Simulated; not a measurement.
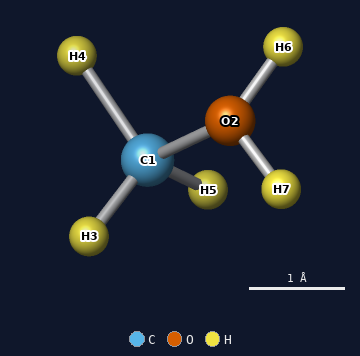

The structure as given in the input (ball-and-stick view, seen at a tilt; atoms are numbered from 1 in the order of the input). Bond lengths as drawn: C–H 1.09 to 1.36 Å, C–O 1.50 Å and H–O 0.97 Å.

# Run report: CH5O (charge +1), single-point calculation

- system: CH5O, charge +1
- method: HF/STO-3G, UHF

A bond length was changed on purpose from its optimised value.

Input file
```yaml
crystal:
  periodic: [false, false, false]
  atoms:
    - symbol: C
      position_ang: [-0.042578, -0.481350, -0.358875]
    - symbol: O
      position_ang: [0.576922, 0.470950, 0.617425]
    - symbol: H
      position_ang: [0.254222, -1.467450, -0.014175]
    - symbol: H
      position_ang: [-1.380700, -0.292600, -0.230000]
    - symbol: H
      position_ang: [0.327522, -0.247850, -1.353975]
    - symbol: H
      position_ang: [0.326522, 1.402650, 0.484425]
    - symbol: H
      position_ang: [1.543822, 0.389150, 0.700525]
basis:
  gaussian: {orbitals: STO-3G}
total_charge: 1
magnetization: {spin_polarized: true, initial_magnetization: 0}
hamiltonian: {xc: hf}
accuracy: high
```

Hardware: 1 thread of Arm Neoverse V1, 24 GiB of memory available, shared host.

Launch command:
```bash
dft run run.yaml --threads 1 --pin off --max-ram 2610MiB --events-out events.jsonl --progress --plain --runs-dir runs
```

Output
```
Functional definition: HF
  name "HF"
  exchange = exact_x
  correlation = 0
251 factors; integrals over basis functions are off by at most 2.7e-8 eV
mean field evaluation 1: about -3098.1590 eV, gradient 1.1e1 eV
mean field evaluation 2: about -3098.2507 eV, gradient 1.1e1 eV
mean field evaluation 4: about -3099.0637 eV, gradient 6.5e-1 eV
mean field evaluation 8: about -3099.0676 eV, gradient 8.5e-7 eV
mean field -3099.06760986 eV, -113.8886340388 hartree, gradient 2.3e-8 eV, S^2 0.000000; 0 other end points of the search recorded, 0 dependent functions left out
reference -3099.06760986 eV, -113.8886340388 hartree; 9, 9 occupied and 6, 6 virtual orbitals, 251 factors
Total energy: -3099.06760986 eV, -113.8886340388 hartree
```

Summary

```json
{"quantity": "outcome", "value": "converged"}
{"quantity": "total energy", "value": "−113.888634 hartree"}
{"quantity": "basis functions", "value": "15"}
{"quantity": "SCF solution under orbital rotations", "value": "stable"}
{"quantity": "peak memory", "value": "0.081 GiB"}
```

The run behind this (7 atoms in its input) needed 0.08 s on one thread of Arm Neoverse V1. The machine was shared, so the time is rough. The program was a development build.
